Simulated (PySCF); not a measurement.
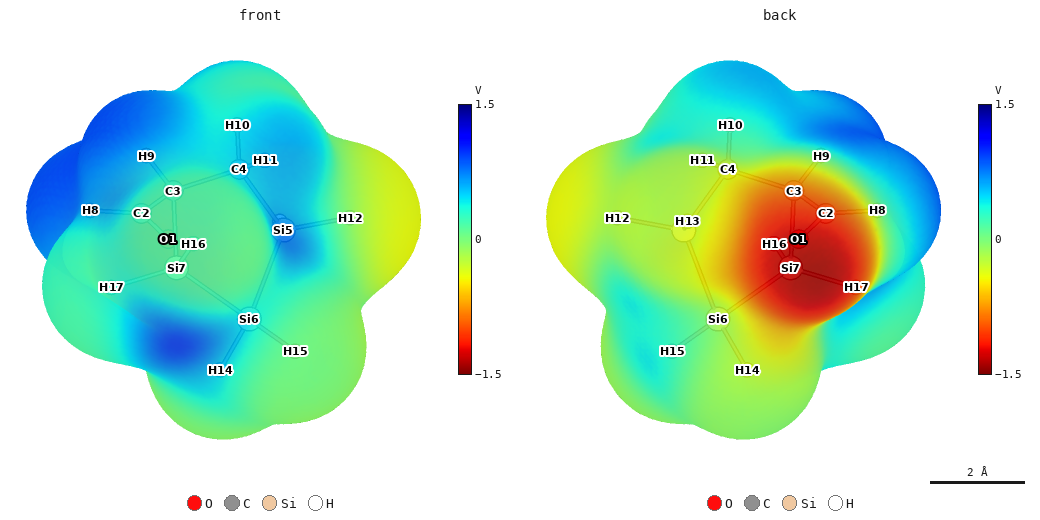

Figure 1: C$_{3}$H$_{10}$OSi$_{3}$. The electrostatic potential painted on the density surface at 0.001 e/bohr³, seen from the front and from behind; the colour scale runs from red (negative) to blue (positive).

Geometry: GFN2-xTB.

These are results of PySCF, PBE0/pcSseg-1, SCF density, gas phase, non-relativistic, not measurements.

The calculation's input:

```
{"job": {"kind": "nmr", "xc": "PBE0", "basis": "pcSseg-1"}, "charge": 0, "multiplicity": 1}
O      1.106528    -0.378211    -1.631024
C      1.612872     0.286052    -0.742790
C      1.102939     0.315793     0.609808
C      0.461833    -1.011724     0.990008
Si    -0.750686    -1.637099    -0.363698
Si    -1.744868     0.405951    -0.870860
Si    -0.297974     1.695939     0.419870
H      2.447968     0.968779    -0.977659
H      1.848885     0.657584     1.326154
H      1.249492    -1.748758     1.161732
H     -0.068085    -0.901328     1.938214
H     -1.699765    -2.493524     0.393861
H     -0.172925    -2.539518    -1.351993
H     -1.774594     0.872882    -2.261718
H     -3.129651     0.608418    -0.410401
H     -0.598030     2.014126     1.823646
H      0.399062     2.896669    -0.063060
```

Command:

```sh
OMP_NUM_THREADS=1 python probes_run.py task.json out
```

Question: Describe the electrostatic potential map.

Answer: The most negative region (about −1.3 V) lies over O1, the most positive (about +0.9 V) over the C, H and Si atoms. O1 is a likely acceptor of a hydrogen bond.

Question: What dipole moment does the calculation give?

Answer: Its dipole moment is 2.52 D.

Timing: the PBE0/pcSseg-1 NMR shielding run behind this (17 atoms in its input) took 73 s (wall time) on one thread of Arm Neoverse N1, with a peak memory of 0.85 GiB. The host was shared with other jobs, which can slow a run.
